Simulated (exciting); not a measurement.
## Electron–core-hole interaction in the O K spectrum of LaGaO3

How far do the exchange and direct terms reshape the O K edge of LaGaO3?

Method: X-ray absorption, core-level Bethe-Salpeter equation, exchange and statically screened direct term, Tamm-Dancoff, all-electron LAPW+lo LDA, in exciting sodium.

**1. The structure**

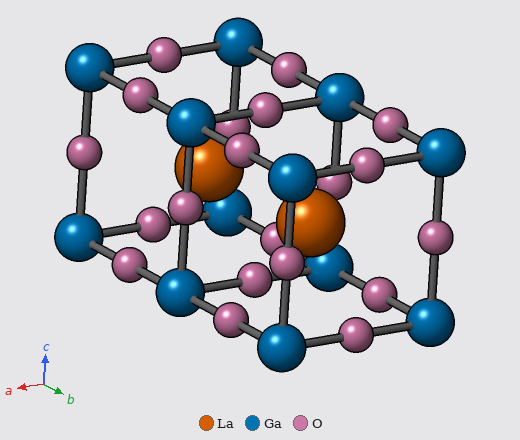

The cell as given, from a free direction (lanthanum orange, gallium blue, oxygen pink). 1×2×1 cells are drawn. Some periodic images of atoms are drawn too.

Structure file:

```cif
data_structure
_symmetry_space_group_name_H-M 'P 1'
_symmetry_Int_Tables_number 1
_cell_length_a 3.9135
_cell_length_b 3.9135
_cell_length_c 3.9135
_cell_angle_alpha 90.000
_cell_angle_beta 90.000
_cell_angle_gamma 90.000
_cell_volume 59.94
loop_
_atom_site_label
_atom_site_type_symbol
_atom_site_fract_x
_atom_site_fract_y
_atom_site_fract_z
_atom_site_occupancy
La1 La 0.50000 0.50000 0.50000 1
Ga2 Ga 0.00000 0.00000 0.00000 1
O3 O 0.50000 0.00000 0.00000 1
O4 O 0.00000 0.00000 0.50000 1
O5 O 0.00000 0.50000 0.00000 1
```

Differences between curves are given as r.m.s. difference over r.m.s. height.

**2. Ground state**

The species files are the program's own, with muffin-tin radii set in the input.

Contents of input.xml:

```
<input>
  <title>LaGaO3</title>
  <structure speciespath="." autormt="false" epslat="1.0e-5">
    <crystal>
      <basevect>7.3953600394 0.0000000000 0.0000000000</basevect>
      <basevect>0.0000000000 7.3953600394 0.0000000000</basevect>
      <basevect>0.0000000000 0.0000000000 7.3953600394</basevect>
    </crystal>
    <species speciesfile="La.xml" rmt="2.287">
      <atom coord="0.5000000000 0.5000000000 0.5000000000"/>
    </species>
    <species speciesfile="Ga.xml" rmt="2.079">
      <atom coord="0.0000000000 0.0000000000 0.0000000000"/>
    </species>
    <species speciesfile="O.xml" rmt="1.507">
      <atom coord="0.5000000000 0.0000000000 0.0000000000"/>
      <atom coord="0.0000000000 0.0000000000 0.5000000000"/>
      <atom coord="0.0000000000 0.5000000000 0.0000000000"/>
    </species>
  </structure>
  <groundstate do="fromscratch" xctype="LDA_PW" ngridk="4 4 4" rgkmax="7" gmaxvr="14" nempty="8" swidth="0.001" maxscl="100" epsengy="1e-5"/>
</input>
```

On the command line:

```console
> OMP_NUM_THREADS=1 mpirun -n 2 exciting
```

Log:

```text
EXCITING SODIUM started
********************************************************************************
* Ground-state run starting from atomic densities                              *
********************************************************************************
+ Starting initialization                                                      +
 Lattice vectors (cartesian) :
      7.3953600394      0.0000000000      0.0000000000
      0.0000000000      7.3953600394      0.0000000000
      0.0000000000      0.0000000000      7.3953600394
 Reciprocal lattice vectors (cartesian) :
      0.8496118206      0.0000000000      0.0000000000
      0.0000000000      0.8496118206      0.0000000000
      0.0000000000      0.0000000000      0.8496118206
 Unit cell volume                           :     404.4622251217
 Brillouin zone volume                      :       0.6132840054
 Species :    1 (La)
     parameters loaded from                 :    La.xml
     name                                   :    lanthanum
     nuclear charge                         :     -57.00000000
     electronic charge                      :      57.00000000
     atomic mass                            :  253209.23640000
     muffin-tin radius                      :       2.28700000
     # of radial points in muffin-tin       :     600
     atomic positions (lattice) :
       1 :   0.00000000  0.00000000  0.00000000
 Species :    2 (Ga)
     parameters loaded from                 :    Ga.xml
     name                                   :    gallium
     nuclear charge                         :     -31.00000000
     electronic charge                      :      31.00000000
     atomic mass                            :  127097.25380000
     muffin-tin radius                      :       2.07900000
     # of radial points in muffin-tin       :     350
     atomic positions (lattice) :
       1 :   0.50000000  0.50000000  0.50000000
 Species :    3 (O)
     parameters loaded from                 :    O.xml
     name                                   :    oxygen
     nuclear charge                         :      -8.00000000
     electronic charge                      :       8.00000000
     atomic mass                            :   29165.12203000
     muffin-tin radius                      :       1.50700000
     # of radial points in muffin-tin       :     250
     atomic positions (lattice) :
       1 :   0.00000000  0.50000000  0.50000000
       2 :   0.50000000  0.50000000  0.00000000
       3 :   0.50000000  0.00000000  0.50000000
 Total number of atoms per unit cell        :       5
 Spin treatment                             :    spin-unpolarised
 Number of Bravais lattice symmetries       :      48
 Number of crystal symmetries               :      48
 k-point grid                               :       4    4    4
 Total number of k-points                   :      10
 k-point set is reduced with crystal symmetries
 R^MT_min * |G+k|_max (rgkmax)              :       7.00000000
 Species with R^MT_min                      :       3 (O)
 Maximum |G+k| for APW functions            :       4.64499005
 Maximum |G| for potential and density      :      14.00000000
 G-vector grid sizes                        :      36    36    36
 Total number of G-vectors                  :   18805
 Maximum angular momentum used for
     APW functions                          :       8
     computing H and O matrix elements      :       8
     potential and density                  :       8
     inner part of muffin-tin               :       2
 Total nuclear charge                       :    -112.00000000
 Total electronic charge                    :     112.00000000
 Total core charge                          :      70.00000000
 Total valence charge                       :      42.00000000
 Number of empty states                     :       8
 Total number of valence states             :      30
 Maximum Hamiltonian size                   :     731
 Maximum number of plane-waves              :     692
 Total number of local-orbitals             :      39
 Exchange-correlation type                  :       3
     Perdew-Wang, Phys. Rev. B 45, 13244 (1992)
 Smearing scheme                            :    Gaussian
 Smearing width                             :       0.00100000
 Using multisecant Broyden potential mixing
+ Ending initialization                                                        +
********************************************************************************
* Groundstate module started                                                   *
********************************************************************************
 Output level for this task is set to normal
+ Self-consistent loop started                                                 +
 Density and potential initialised from atomic data
+ SCF iteration number :    1                                                  +
 Total energy                               :    -10650.39108704
 _______________________________________________________________
 Fermi energy                               :         0.30077718
 Kinetic energy                             :     11294.81222727
 Coulomb energy                             :    -21649.69156871
 Exchange energy                            :      -285.48124627
 Correlation energy                         :       -10.03049933
 DOS at Fermi energy (states/Ha/cell)       :         0.00000000
 Electron charges :
     core                                   :        70.00000000
     core leakage                           :         0.00798826
     valence                                :        42.00000000
     interstitial                           :         8.34635695
     charge in muffin-tin spheres :
                  atom     1    La          :        52.82858245
                  atom     2    Ga          :        28.79459292
                  atom     3     O          :         7.34348923
                  atom     4     O          :         7.34348923
                  atom     5     O          :         7.34348923
     total charge in muffin-tins            :       103.65364305
     total charge                           :       112.00000000
 Estimated fundamental gap                  :         0.19617767
        valence-band maximum at   10      0.5000  0.5000  0.5000
     conduction-band minimum at    1      0.0000  0.0000  0.0000
[... further iterations ...]
| Convergence targets achieved. Performing final SCF iteration                 +
 Total energy                               :    -10657.31762656
 _______________________________________________________________
 Fermi energy                               :         0.35349182
 Kinetic energy                             :     11286.76838667
 Coulomb energy                             :    -21649.14681217
 Exchange energy                            :      -284.93442634
 Correlation energy                         :       -10.00477471
 DOS at Fermi energy (states/Ha/cell)       :         0.00000000
 Electron charges :
     core                                   :        70.00000000
     core leakage                           :         0.00776182
     valence                                :        42.00000000
     interstitial                           :         9.22546743
     charge in muffin-tin spheres :
                  atom     1    La          :        53.13082170
                  atom     2    Ga          :        29.07262174
                  atom     3     O          :         6.85702971
                  atom     4     O          :         6.85702971
                  atom     5     O          :         6.85702971
     total charge in muffin-tins            :       102.77453257
     total charge                           :       112.00000000
 Estimated fundamental gap                  :         0.12088002
        valence-band maximum at   10      0.5000  0.5000  0.5000
     conduction-band minimum at    1      0.0000  0.0000  0.0000
+ Self-consistent loop stopped                                                 +
 STATE.OUT is written
********************************************************************************
* Groundstate module stopped                                                   *
********************************************************************************
 Total time spent (seconds)                 :        87.82
- CAUTION! Warnings have been written in file WARNING.OUT !                    -
| EXCITING SODIUM stopped                                                      =
```

It took 88 s on 2 MPI ranks of Arm Neoverse V1, shared host.

The warnings file holds hints only, no warning.

The mesh shows a gap of 3.29 eV. Core levels (Dirac, from the valence top):

| atom | level | energy (eV) |
| --- | --- | --- |
| O | 1s1/2 | -500.0 |

**3. A richer basis for the empty states**

Each species file gets more local orbitals, built from u and its energy derivative at 0.15 Ha and u at 0.9 Ha.

input.xml is that of step 2.

Contents of SPECIES.xml, added lines:

```
<lo l="L">  <!-- L = 0, 1, 2, and 3 from Cs on -->
  <wf matchingOrder="0" trialEnergy="0.1500" searchE="false"/>
  <wf matchingOrder="1" trialEnergy="0.1500" searchE="false"/>
  <wf matchingOrder="0" trialEnergy="0.9000" searchE="false"/>
</lo>
```

On the command line:

```console
> OMP_NUM_THREADS=1 mpirun -n 2 exciting
```

Log:

```text
EXCITING SODIUM started
********************************************************************************
* Ground-state run starting from atomic densities                              *
********************************************************************************
+ Starting initialization                                                      +
[... lattice and species ...]
 Spin treatment                             :    spin-unpolarised
 Number of Bravais lattice symmetries       :      48
[...]
+ Self-consistent loop stopped                                                 +
 STATE.OUT is written
********************************************************************************
* Groundstate module stopped                                                   *
********************************************************************************
 Total time spent (seconds)                 :        95.29
- CAUTION! Warnings have been written in file WARNING.OUT !                    -
| EXCITING SODIUM stopped                                                      =
[key lines of the parts left out:]
Total energy                               :    -10657.31839682
Fermi energy                               :         0.35378947
```

Wall time 96 s (2 MPI ranks).

Against the first ground state the total energy moves by -4 meV an atom and the gap by 0.00 eV.

(Continued in part 2 of 3.)

[Banner, clock and machine lines of the logs are left out without a mark of their own.]

[Logs are printed without paths, hosts, clocks, repeated set-up lines and the standing remarks that a program may print on its own settings, such as how far it seeks lower states.]

[Hosts, paths, dates, database ids (printed as entryN), source tags and the programs' standing remarks are cut or masked in the printed files.]
